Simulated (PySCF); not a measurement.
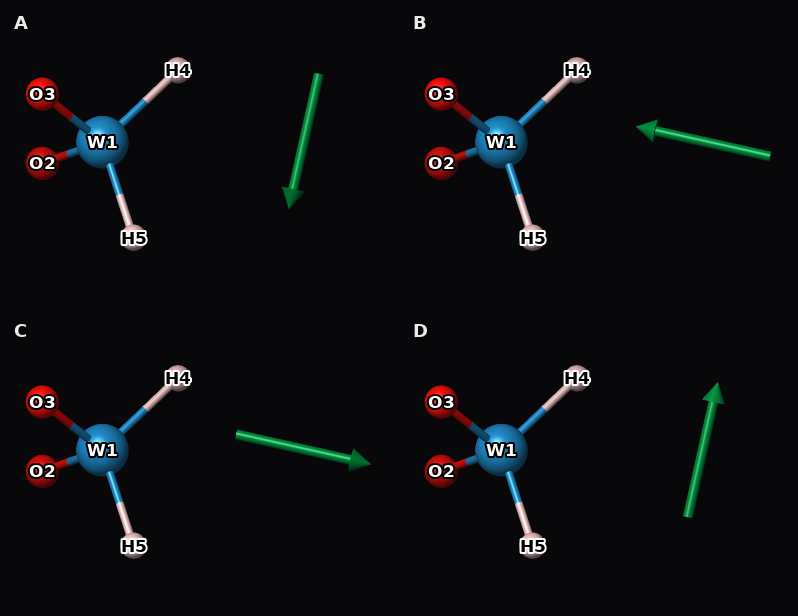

The same molecule four times, each with an arrow. The species is neutral and a spin singlet. The computed structure is the end point of a PBE0/def2-TZVP with core potentials optimisation. Properties computed with RKS-based PBE0, W def2-TZVP with ECP60, O def2-TZVP, H def2-TZVP; scalar-relativistic core potentials; density fitting (PySCF 2.14.0).

Which arrow points along the dipole moment, from the negative to the positive end?

C. The dipole moment is 2.77 D; it points from the side of O2, O3 to the side of H4, H5 (the outermost atoms at the two ends).

The search tried a few shapes and spins; others may lie lower.

The PySCF run behind this (5 atoms in its input) needed 35 s on 4 threads (processor not recorded).
